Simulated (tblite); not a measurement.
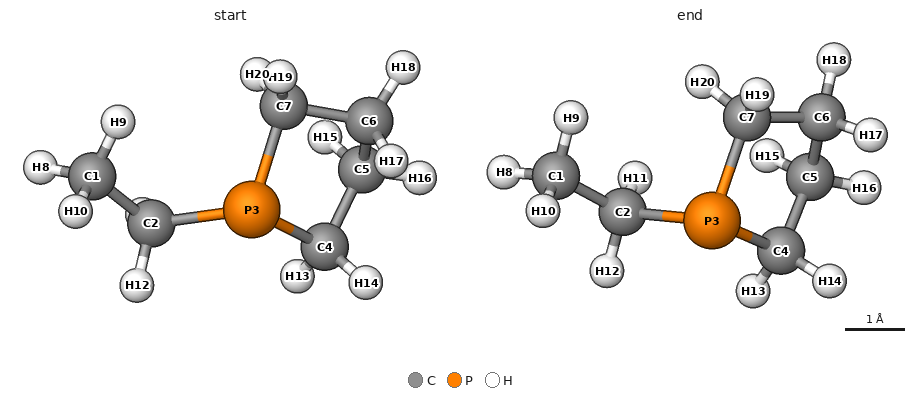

The structure of C₆H₁₃P before (left) and after (right) a relaxation, at one scale.

The picture is a ball-and-stick view, seen at a tilt.

Theory: GFN2-xTB geometry optimisation, gas phase in tblite 0.8.0. 

Summarise the run.

H11 moves most after the best rigid fit: 0.84 Å. By element the largest moves are H 0.84 Å, P 0.40 Å, C 0.38 Å. Among the contacts that change: C2–P3 1.837 → 1.869 Å, C2–H12 1.119 → 1.094 Å, C5–C6 1.501 → 1.524 Å, P3–C4 1.889 → 1.871 Å. Among the angles between lasting bonds that change: C2–P3–C4 111.9° → 98.0°, C2–P3–C7 113.0° → 99.2°, P3–C7–C6 97.4° → 107.2°. Groups turn about C1–C2 by about 30°, C6–C7 by about 20°, P3–C4 by about 20°. The energy falls by 0.914 eV in 110 geometry steps.

The GFN2-xTB geometry optimisation behind this (20 atoms in its input) took 0.74 s of wall time on one thread of Arm Neoverse V1, with a peak memory of 0.18 GiB. The host was shared, so the time is rough.
